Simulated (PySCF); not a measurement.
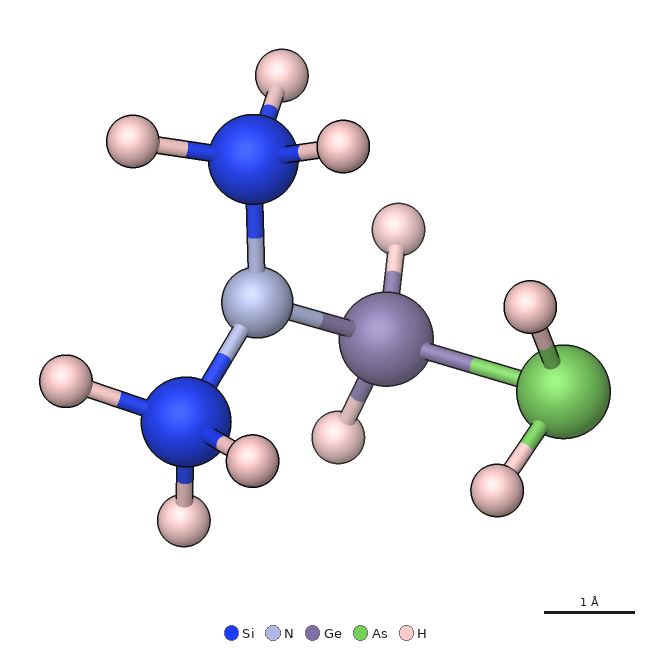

Rendered structure (ball-and-stick style). Every bond is drawn as one stick, whatever its order.

Computed geometry: GFN2-xTB optimisation. No frequency run is at hand to confirm it as a minimum.

Give the formula.

Answer. AsGeH₁₀NSi₂, 15 atoms: 1 arsenic, 1 germanium, 10 hydrogen, 1 nitrogen and 2 silicon.

Name some functional groups or characteristic bonds that it holds.

Answer. Among them: Si–H bond, Si–N bond.

The parts below concern this one geometry. Atoms keep their numbers from picture to picture.

## NMR shielding

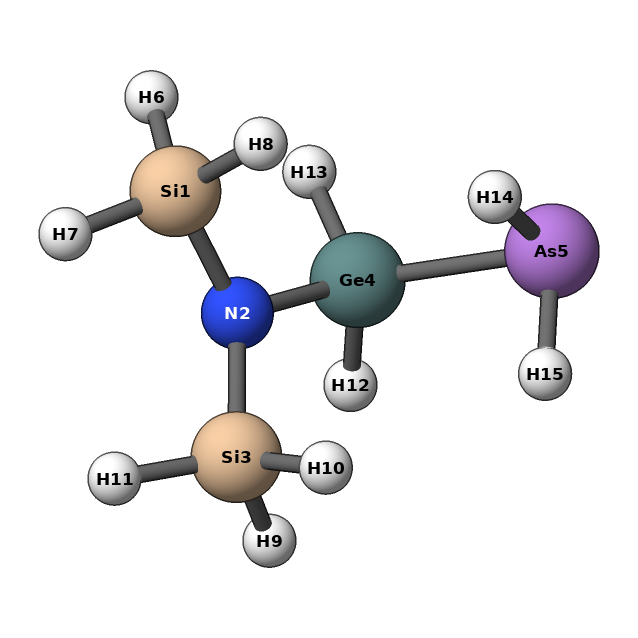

No frequency run is at hand to confirm it as a minimum. Properties computed with GIAO PBE0/pcSseg-1 NMR shielding, non-relativistic, gas phase (PySCF 2.14.0). Principal shieldings σ11 ≤ σ22 ≤ σ33, span Ω = σ33 − σ11, skew κ = 3(σiso − σ22)/Ω.

Give the shielding tensors of the N atoms.

| atom | σ11 | σ22 | σ33 | σiso | Ω | κ |
| --- | --- | --- | --- | --- | --- | --- |
| N2 | 235.5 | 248.6 | 295.7 | 259.9 | 60.2 | 0.57 |

Shieldings and span in ppm.

## Electronic properties

No frequency run is at hand to confirm it as a minimum. Method: PBE0/pcSseg-1, gas phase (PySCF 2.14.0).

What is the HOMO energy (Kohn–Sham orbital)?

Answer. −7.12 eV.

Estimate the LUMO energy (Kohn–Sham orbital).

Answer. −0.17 eV.

Give the dipole moment at this level.

Answer. 0.24 D.

## Quadrupole coupling

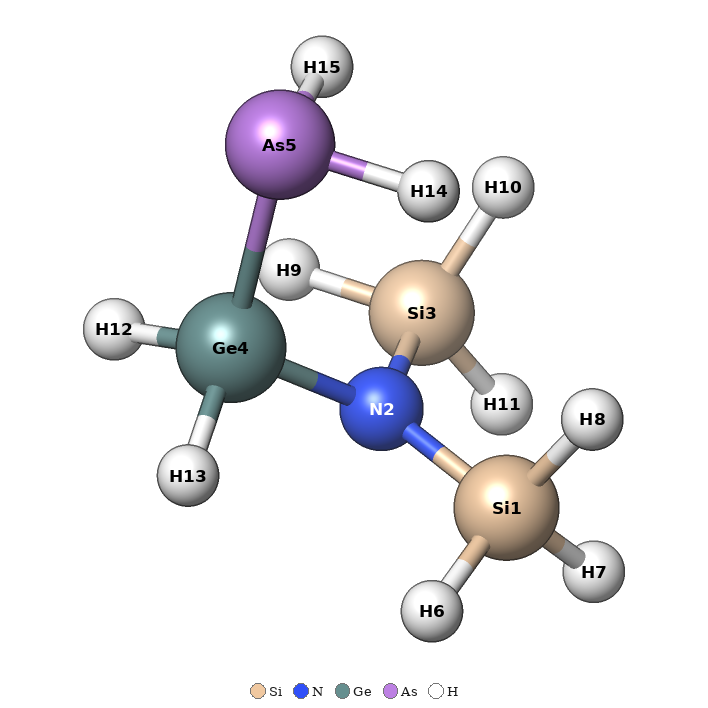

No frequency run is at hand to confirm it as a minimum. Electric field gradients from the ground-state density, PBE0/pcSseg-1 (PySCF 2.14.0), non-relativistic apart from any core potentials.

Give the largest field-gradient component, the quadrupole coupling constant and the asymmetry for 14N at N2 (Q = 20.44 mb), 73Ge at Ge4 (Q = −196 mb), 75As at As5 (Q = 314 mb).

```tsv
atom	V_zz (a.u.)	e²qQ/h (MHz)	η
N2	−0.616	−2.96	0.31
Ge4	0.982	−45.2	0.50
As5	−1.980	−146.1	0.22
```

The geometry is semi-empirical. Around As, Ge, Si such bond lengths and angles can be off by a tenth of an ångström or more and by several degrees, and values that hang on the shape move with them.

The PBE0/pcSseg-1 NMR shielding run behind this (15 atoms in its input) needed 35 s on one thread (processor not recorded).
